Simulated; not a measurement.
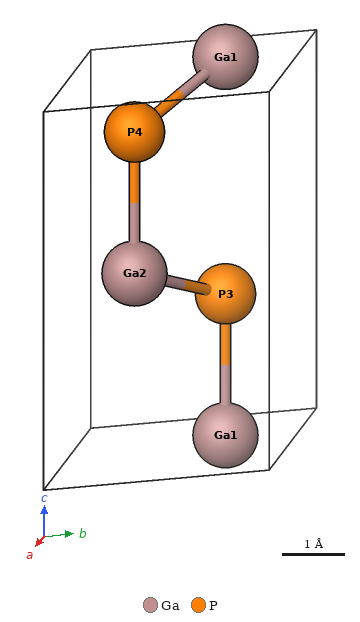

Fig. 1: The structure (ball-and-stick view of the cell of the calculation, seen slightly off an axis; atoms are numbered from 1 in the order of the input). An atom can appear more than once, as a periodic image. Near neighbours in the periodic cell (some may lie outside the picture): Ga has 4 P at 2.36 to 2.37 Å; P has 4 Ga at 2.36 to 2.37 Å.

**Run report: GaP, single-point calculation**

- system: GaP (P6₃mc, 4 atoms in the cell)
- method: DFT, PBE, plane waves, PAW, no spin polarisation

The structure was built on a prototype by a generator. Some settings of this run were made unusual or wrong on purpose. The geometry comes from this level: r2SCAN. Figures and captions count atoms from 1; the log counts them from 0 in places.

### Input
```yaml
crystal:
  lattice:
    - [3.8421141791, 0.0, 0.0]
    - [-1.9210570896, 3.3273684833, 0.0]
    - [0.0, 0.0, 6.3369870885]
  atoms:
    - { symbol: Ga, position: [0.3333333333, 0.6666666667, 0.0005908128] }
    - { symbol: Ga, position: [0.6666666667, 0.3333333333, 0.5005908128] }
    - { symbol: P, position: [0.3333333333, 0.6666666667, 0.3744091872] }
    - { symbol: P, position: [0.6666666667, 0.3333333333, 0.8744091872] }
kpoints:
  mp_grid: { grid: [6, 6, 4] }
hamiltonian:
  xc: pbe
scf:
  occupations: { method: fixed }
output:
  optics:
    e_range: [0.5, 6]
    de: 0.2
    sigma: 5
    scissors: 0
    scheme: fermi_dirac
    bands: { spectra_wanted_up_to: 6 }
  write_density: true
  write_potential: true
  elf: true
  volumetric_format: npy
```

Run on 4 threads of Arm Neoverse V1, 24 GiB of memory available, shared host.

Launched with:
```bash
dft run input.yaml --threads 4 --pin off --max-ram 3686MiB --backend cpu --events-out ev --progress --plain --runs-dir out
```

### What the program printed
```
Engine: dft, aarch64-unknown-linux-gnu
Pseudopotentials: kind: paw
Pseudopotential: Ga, paw, valence charge 13, recommended cutoff 420 eV (normal), Ga.paw
Pseudopotential: P, paw, valence charge 5, recommended cutoff 420 eV (normal), P.paw
Functional definition: PBE
  parameter kappa = 0.804
  parameter beta = 0.06672455060314922
  exchange = pbe_x(kappa = kappa, mu = beta*pi^2/3)
  correlation = pbe_c(beta = beta)
Crystal: 4 atoms, lattice volume = 81.013 Å³
Basis set: ecut = 420 eV, 1581 PW (Γ)
Bands: 22, of which v1, the nominal top of the filled ones, is band 18 counted from 1 (17 counted from 0)
Symmetry: 12 space group operations
Space group: P63mc (ITA 186), of the structure as read, at distance tolerance 4.3e-5 Å
k-points: 21 of 144 (time reversal used)
Non-local potential: Ga, projectors of the file, l = 0: 2, l = 1: 2, l = 2: 3, l = 3: 1
Non-local potential: P, projectors of the file, l = 0: 2, l = 1: 2, l = 2: 2
PAW form: soft (Blöchl's): semilocal exchange-correlation on the pseudo side does not see the compensation charge
PAW one-centre angular grid: Ga, 590 points (default); XC on 64 Gauss nodes
PAW one-centre angular grid: P, 110 points (default); XC on 64 Gauss nodes
Initial density: superposition of atomic densities (neutral atoms: chi_scale 0, normalization atom), corrected by the library's trained network
Initial wavefunctions: pseudopotential atomic-orbital guess
Functional: x = pbe(κ = 0.804, μ = 0.2195149727645171), c = pbe(β = 0.06672455060314922)
SCF iter   1: F=—  HF=-9079.050926 eV  |F-HF|=—  |Δ(HF+E_count)|=         —  Δρ=1.34e-3  dr2=1.90e-3  ethr=1.77e-3  ⟨swp⟩=5.2  Hψ=1959  notcnv=0  defer=40
preconditioner: auto → Resta (q_TF=auto, 2.383 Å⁻¹)  ε∞=4.2  [insulator: Δε(μ)=1.361 eV  Ē_g=13.919 eV  n_scr=22 (ndim 8)  ℏωp=24.8 eV  f_vac=0.022  ε∞_Penn≈4.2]
SCF iter   2: F=—  HF=-9079.047776 eV  |F-HF|=—  |Δ(HF+E_count)|=   3.15e-3  Δρ=8.74e-4  dr2=4.43e-4  ethr=5.28e-6  ⟨swp⟩=3.0  Hψ=1124  notcnv=0  defer=41
SCF iter   3: F=—  HF=-9079.047659 eV  |F-HF|=—  |Δ(HF+E_count)|=   1.18e-4  Δρ=3.67e-4  dr2=1.30e-4  ethr=1.23e-6  ⟨swp⟩=2.0  Hψ=879  notcnv=0  defer=40
SCF iter   4: F=—  HF=-9079.047722 eV  |F-HF|=—  |Δ(HF+E_count)|=   6.30e-5  Δρ=1.35e-4  dr2=1.80e-5  ethr=3.60e-7  ⟨swp⟩=2.0  Hψ=614  notcnv=0  defer=37
SCF iter   5: F=—  HF=-9079.047732 eV  |F-HF|=—  |Δ(HF+E_count)|=   1.02e-5  Δρ=4.33e-5  dr2=1.56e-6  ethr=5.01e-8  ⟨swp⟩=2.2  Hψ=798  notcnv=0  defer=34
SCF iter   6: F=—  HF=-9079.047735 eV  |F-HF|=—  |Δ(HF+E_count)|=   3.10e-6  Δρ=7.76e-6  dr2=3.20e-8  ethr=4.34e-9  ⟨swp⟩=2.5  Hψ=809  notcnv=0  defer=33
SCF iter   7: F=—  HF=-9079.047735 eV  |F-HF|=—  |Δ(HF+E_count)|=   2.47e-8  Δρ=7.77e-7  dr2=6.06e-10  ethr=8.89e-11  ⟨swp⟩=2.0  Hψ=840  notcnv=0  defer=33
SCF iter   8: F=—  HF=-9079.047735 eV  |F-HF|=—  |Δ(HF+E_count)|=   1.67e-9  Δρ=3.33e-7  dr2=8.42e-11  ethr=1.68e-12  ⟨swp⟩=2.3  Hψ=846  notcnv=0  defer=33
SCF iter   9: F=-9079.047735 eV  HF=-9079.047735 eV  |F-HF|=1.09e-11  |Δ(HF+E_count)|=  9.46e-11  Δρ=8.90e-8  dr2=4.81e-12  ethr=1.00e-12  ⟨swp⟩=6.7  Hψ=2375  notcnv=0
SCF 1 converged in 9 iterations: F = -9079.047735 eV  dr2 = 4.81e-12
  greatest PAW one-centre occupation: 0.994 electrons in one spin orbital (limit 2), on the Ga atom at site 1 (counted from 0), in its partial waves of l = 2
```

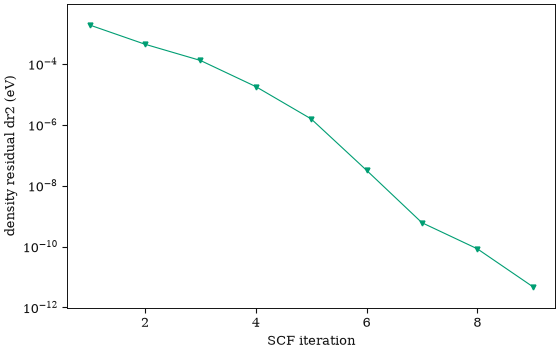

Fig. 2: Convergence of the self-consistent field: density residual dr2 against the SCF iteration. The residual falls at every step.

```
NSCF: frozen V_eff on 21 k-points
Optics k sum: 0 of 21 k-points
Optics k sum: 2 of 21 k-points
Optics k sum: 3 of 21 k-points
Optics k sum: 4 of 21 k-points
Optics k sum: 5 of 21 k-points
Optics k sum: 6 of 21 k-points
Optics k sum: 7 of 21 k-points
Optics k sum: 8 of 21 k-points
Optics k sum: 9 of 21 k-points
Optics k sum: 10 of 21 k-points
Optics k sum: 11 of 21 k-points
Optics k sum: 12 of 21 k-points
Optics k sum: 13 of 21 k-points
Optics k sum: 14 of 21 k-points
Optics k sum: 15 of 21 k-points
Optics k sum: 16 of 21 k-points
Optics k sum: 17 of 21 k-points
Optics k sum: 18 of 21 k-points
Optics k sum: 19 of 21 k-points
Optics k sum: 20 of 21 k-points
Optics k sum: 21 of 21 k-points
Optics k sum: 0 of 21 k-points
Optics k sum: 2 of 21 k-points
Optics k sum: 3 of 21 k-points
Optics k sum: 4 of 21 k-points
Optics k sum: 5 of 21 k-points
Optics k sum: 6 of 21 k-points
Optics k sum: 7 of 21 k-points
Optics k sum: 8 of 21 k-points
Optics k sum: 9 of 21 k-points
Optics k sum: 10 of 21 k-points
Optics k sum: 11 of 21 k-points
Optics k sum: 12 of 21 k-points
Optics k sum: 13 of 21 k-points
Optics k sum: 14 of 21 k-points
Optics k sum: 15 of 21 k-points
Optics k sum: 16 of 21 k-points
Optics k sum: 17 of 21 k-points
Optics k sum: 18 of 21 k-points
Optics k sum: 19 of 21 k-points
Optics k sum: 20 of 21 k-points
Optics k sum: 21 of 21 k-points
output.optics: what the bands over the 117 summed would add to eps1, eps2 and the energy-loss function is held between a lower and an upper bound (2 Lanczos steps). eps1, eps2 and their loss function (loss_summed_bands) are given on every row as the summed bands alone make them. Along an axis, on a row where the two bounds hold the loss function to about 1 % of the greater of itself and 0.5 % of |1/eps|, its cell (loss_completed) is given, with the completed eps1 and eps2 that it is formed of (a cell that is left empty reads nan in the table and null in the record). The two bounds hold it so along every axis on all 28 rows up to 6.000 eV. The run works to bound the rows up to 6.000 eV and no higher ones: a peak of the loss function over that energy may be left empty with no warning. To have the run work for it, set output.optics.bands.spectra_wanted_up_to to a higher energy. perfect_screening_sum, loss_f_sum_n_eff and, beside carriers, perfect_screening_limit are those of loss_summed_bands: over the bounded function the two sums would run over rows that are not all bounded, and lack what the bands left out lay past the top of the energy grid. Bounded is said of the bands left out alone, which are those that the basis at basis.ecutwfc holds: it says nothing of that cutoff, of the k-point mesh, of what the sum inside its cells errs by (eps2_relative_error), of the factors of all_electron_strengths, nor of how far the SCF is converged. The bands left out are taken at the k-points, and what their mean over the points' cells stands off that by is in neither bound: the run's estimate of it, which the test of a row counts in, is 0.00 % of |eps| at the most among the values given; where the mean stood off by over 0.5 % the points' spread read 0.1 to 3 times that
SCF converged after 9 iterations
Free energy (F): -9079.047735 eV
Harris-Foulkes:  -9079.047735 eV  (|F-HF|=1.09e-11)
Internal energy: -9079.047735 eV  (E = F + TS)
E sigma→0 (E₀):  -9079.047735 eV
Fermi energy:    7.181259 eV
--- Per-component energies (eV) ---
  E_band       = -116.723412
  E_kinetic    = 372.687076
  E_local      = -4406.843731  (includes V_loc(G=0)·N_el)
  E_nonlocal   = 917.789203
  E_hartree    = 2037.977560
  E_xc         = -261.537932
  E_vxc        = -238.040762  (∫ρ·V_xc dr)
  E_paw        = -5116.911170  (= ΣΔE_a)
  E_vpaw       = -838.270268  (= ΣTr[D̂ρ^β])
  E_aug_tail   = -0.000205  (compensation charges beyond the density's cutoff)
  E_ewald      = -2622.208537
  E_smearing   = -0.000000  (= −TS)
  E_closure    = 0.000000  (closes the sum)
  Σ components = -9079.047735   (vs F -9079.047735, Δ=0.00e0)
--- Band table (eV; the first three rows and the last of 21) ---
  k-point 0: bands = ["-7.5397", "-7.4572", "-7.4521", "-7.4521", "-7.4376", "-7.4376", "-7.3674", "-7.3674", "-7.3472", "-7.3472", "-5.4185", "-3.3699", "0.4316", "5.9413", "5.9413", "6.9946", "7.1813", "7.1813", "8.5494", "9.0133", "10.8292", "10.8292"]
  k-point 1: bands = ["-7.5284", "-7.4703", "-7.4504", "-7.4504", "-7.4402", "-7.4402", "-7.3640", "-7.3640", "-7.3497", "-7.3497", "-5.2186", "-3.8562", "1.2874", "5.3753", "6.0877", "6.0877", "6.9512", "6.9512", "8.7504", "9.8819", "11.0404", "11.0404"]
  k-point 2: bands = ["-7.5002", "-7.5002", "-7.4458", "-7.4458", "-7.4458", "-7.4458", "-7.3564", "-7.3564", "-7.3564", "-7.3564", "-4.6504", "-4.6504", "3.1572", "3.1572", "6.4803", "6.4803", "6.4803", "6.4803", "9.3213", "9.3213", "11.5937", "11.5937"]
  k-point 20: bands = ["-7.5510", "-7.5510", "-7.4175", "-7.4175", "-7.4139", "-7.4139", "-7.3612", "-7.3612", "-7.3593", "-7.3593", "-2.6286", "-2.6286", "0.4868", "0.4868", "3.2219", "3.2219", "5.4333", "5.4333", "9.6489", "9.6489", "11.9872", "11.9872"]
```

### File rho_z.tsv
```
# z_ang	rho[e/angstrom^3]
# format = dft-planar-average/11
# lattice	3.842114179	0.000000000	0.000000000
# lattice	-1.921057090	3.327368483	0.000000000
# lattice	0.000000000	0.000000000	6.336987088
# sites	4
# site	31	-0.000000000	2.218245656	0.003743973
# site	31	1.921057090	1.109122828	3.172237517
# site	15	-0.000000000	2.218245656	2.372626185
# site	15	1.921057090	1.109122828	5.541119729
0.000000	1.509422e0
0.140822	1.252843e0
0.281644	7.719474e-1
0.422466	4.106050e-1
0.563288	2.342129e-1
0.704110	1.592094e-1
0.844932	1.249705e-1
0.985754	1.106330e-1
1.126575	1.089836e-1
1.267397	1.171264e-1
1.408219	1.337689e-1
1.549041	1.579576e-1
1.689863	1.862263e-1
1.830685	2.134295e-1
1.971507	2.365165e-1
2.112329	2.590333e-1
2.253151	2.881705e-1
2.393973	3.289884e-1
2.534795	3.871035e-1
2.675617	4.904655e-1
2.816439	7.131304e-1
2.957261	1.100968e0
3.098083	1.460652e0
3.238905	1.434007e0
3.379726	1.014042e0
3.520548	5.656067e-1
3.661370	3.039834e-1
3.802192	1.890590e-1
3.943014	1.388759e-1
4.083836	1.158924e-1
4.224658	1.084740e-1
4.365480	1.119289e-1
4.506302	1.244286e-1
4.647124	1.450522e-1
4.787946	1.719086e-1
4.928768	2.002551e-1
5.069590	2.254474e-1
5.210412	2.473811e-1
5.351234	2.723891e-1
5.492055	3.069054e-1
5.632877	3.550817e-1
5.773699	4.295469e-1
5.914521	5.811726e-1
6.055343	8.906491e-1
6.196165	1.308373e0
```

### File v_z.tsv
```
# z_ang	v_es[eV]	v_tot[eV]
# format = dft-planar-average/11
# xc	pbe
# density_cutoff_ev	1680
# datasets	Ga=:simpson_from_first_knot:soft	P=:simpson_from_first_knot:soft
# lattice	3.842114179	0.000000000	0.000000000
# lattice	-1.921057090	3.327368483	0.000000000
# lattice	0.000000000	0.000000000	6.336987088
# sites	4
# site	31	-0.000000000	2.218245656	0.003743973
# site	31	1.921057090	1.109122828	3.172237517
# site	15	-0.000000000	2.218245656	2.372626185
# site	15	1.921057090	1.109122828	5.541119729
0.000000	1.405366e0	-9.973497e0
0.140822	2.431442e0	-8.419154e0
0.281644	3.339325e0	-6.818184e0
0.422466	4.313272e0	-5.029545e0
0.563288	5.428363e0	-3.049061e0
0.704110	6.702033e0	-1.005699e0
0.844932	7.983492e0	7.938709e-1
0.985754	8.954941e0	1.990264e0
1.126575	9.444413e0	2.455203e0
1.267397	9.514182e0	2.411139e0
1.408219	9.171417e0	1.844368e0
1.549041	8.317393e0	5.484268e-1
1.689863	6.776789e0	-1.546561e0
1.830685	4.647184e0	-4.252747e0
1.971507	2.324205e0	-7.170308e0
2.112329	2.307288e-1	-9.896221e0
2.253151	-1.475385e0	-1.221409e1
2.393973	-2.760016e0	-1.399324e1
2.534795	-3.390842e0	-1.497410e1
2.675617	-3.169693e0	-1.496623e1
2.816439	-2.164213e0	-1.403812e1
2.957261	-7.001165e-1	-1.251001e1
3.098083	7.743894e-1	-1.079830e1
3.238905	1.950287e0	-9.186682e0
3.379726	2.884394e0	-7.638312e0
3.520548	3.812738e0	-5.948919e0
3.661370	4.849399e0	-4.060481e0
3.802192	6.049852e0	-2.018483e0
3.943014	7.359696e0	-5.302365e-2
4.083836	8.527062e0	1.486884e0
4.224658	9.257194e0	2.302148e0
4.365480	9.528998e0	2.487544e0
4.506302	9.397131e0	2.207126e0
4.647124	8.820769e0	1.296739e0
4.787946	7.636645e0	-4.039962e-1
4.928768	5.764750e0	-2.845604e0
5.069590	3.480483e0	-5.712814e0
5.210412	1.230621e0	-8.576288e0
5.351234	-6.696278e-1	-1.111222e1
5.492055	-2.180843e0	-1.318479e1
5.632877	-3.174773e0	-1.460067e1
5.773699	-3.389252e0	-1.509592e1
5.914521	-2.749846e0	-1.460223e1
6.055343	-1.461709e0	-1.332236e1
6.196165	6.198373e-2	-1.165384e1
```

### File optics_head.txt
```
# E[eV]	eps2_xx	eps2_yy	eps2_zz	eps2_xy	eps2_xz	eps2_yz	eps1_xx	eps1_yy	eps1_zz	eps1_xy	eps1_xz	eps1_yz	loss_summed_bands_xx	loss_summed_bands_yy	loss_summed_bands_zz	eps1_completed_xx	eps1_completed_yy	eps1_completed_zz	eps2_completed_xx	eps2_completed_yy	eps2_completed_zz	loss_completed_xx	loss_co
# format = dft-optics/6
# eps_inf(xx yy zz) = 4.283459 4.283459 4.303143
# eps_inf_bands = all
# eps_inf_summed_bands(xx yy zz) = 4.260581 4.260581 4.280310
# eps_inf_completed(xx yy zz) = 4.283459 4.283459 4.303143
# k_sum = mesh_cells
# eps2_relative_error = 0.0001
# eps_inf_relative_error = 0.0054
# f_sum_n_eff(xx yy zz) = 21.974083 21.974083 21.984715 of n_electrons = 36.000000
# f_sum_n_eff_momentum_only(xx yy zz) = 19.375455 19.375455 19.381402
# loss_f_sum_n_eff(xx yy zz) = 21.975395 21.975395 21.985646
# perfect_screening_sum(xx yy zz) = 0.765290 0.765290 0.766372
# perfect_screening_sum_on_rows(xx yy zz) = 0.765290 0.765290 0.766372
# the maxima of the summed bands' own loss function (the loss_summed_bands columns) are measured between the rows too: peak_sampling_summed_bands says what part of their heights the rows count for, and missed_extrema_summed_bands lists those of which they count for under four fifths, the half width
# peak_sampling_summed_bands_xx(least_part_sampled least_sampled_at_ev n_extrema n_missed) = none
# peak_sampling_summed_bands_yy(least_part_sampled least_sampled_at_ev n_extrema n_missed) = none
# peak_sampling_summed_bands_zz(least_part_sampled least_sampled_at_ev n_extrema n_missed) = none
# peak_sampling_completed and missed_extrema_completed say the same of the loss function that is bounded in the bands left out (the loss_completed columns), of its maxima between two points that are bounded alone
# peak_sampling_completed_xx(least_part_sampled least_sampled_at_ev n_extrema n_missed) = none
# peak_sampling_completed_yy(least_part_sampled least_sampled_at_ev n_extrema n_missed) = none
# peak_sampling_completed_zz(least_part_sampled least_sampled_at_ev n_extrema n_missed) = none
# n_bands = 117
# n_bands_set_by = photon_energy
# the loss_summed_bands columns' heights are not shown to be converged in n_bands (drawn for output.optics.bands)
# valid_up_to_ev = 4.639153
# loss_band_truncation_warned_of = loss_summed_bands_xx loss_summed_bands_yy loss_summed_bands_zz
# least_direct_gap_ev = 1.368153e0 at k(fractional) = 0.000000 0.000000 0.000000, k_point = 0, channel = 0, bands = 17 18 (counted from 0)
# evaluated_top_ev = 174.000000
# all_electron_strengths = true
# band_completion = completed
# the eps1, eps2 and loss_summed_bands columns, and eps_inf_summed_bands or eps1_interband_at_0, are the summed bands' own on every row. eps_inf is eps_inf_completed where that is given along all three axes. loss_summed_bands is the loss function of that eps1 and eps2 (beside carriers the total's).
# response = whole
# tolerance = 0.01
# method = lanczos_chains
# lanczos_steps = 2
# chains_run = together
# ended_by = wanted_rows_settled
# boundable_up_to_ev = 19.639153
# wanted_up_to_ev = 6.000000
# the run works to bound the rows up to wanted_up_to_ev and no higher ones, so that a peak of the completed columns over that energy may read nan with no warning: a higher spectra_wanted_up_to under output.optics.bands (a deck at auto types it in the place of auto) has the run work for it too
# change_inside_cells = 0.0000 (estimated)
# the bands left out are taken at the k-points, and what their mean over the points' cells stands off that by is in neither bound: this much, as a part of |eps| at the most among the values given, which the test of a row counts in (under method = linear_solves it holds an estimate of how far a sum a
# bound_at_0(xx yy zz) = bounded bounded bounded
# rows_by_bound_xx(bounded bounds_too_wide limited_by_band_error limited_by_mesh_spread above_boundable_range not_finite) = 28 0 0 0 0 0
# rows_by_bound_yy(bounded bounds_too_wide limited_by_band_error limited_by_mesh_spread above_boundable_range not_finite) = 28 0 0 0 0 0
# rows_by_bound_zz(bounded bounds_too_wide limited_by_band_error limited_by_mesh_spread above_boundable_range not_finite) = 28 0 0 0 0 0
# bounded_ranges_ev_xx = 0.600000-6.000000
# bounded_ranges_ev_yy = 0.600000-6.000000
# bounded_ranges_ev_zz = 0.600000-6.000000
```

### What the run reported

- outcome: converged
- space group (tolerance 0.01 Å): P6₃mc (186)
- electrons treated: 36
- free energy: −9079.0477 eV
- Fermi energy: 7.181 eV
- gap on the k-point mesh: 1.37 eV
- wall time: 1.8 min (CPU time 7 min)
- peak memory: 0.89 GiB

### Diagnosis

Some settings of this run were drawn to be unusual or wrong. It converged; results that depend on the unusual settings are not reference values.
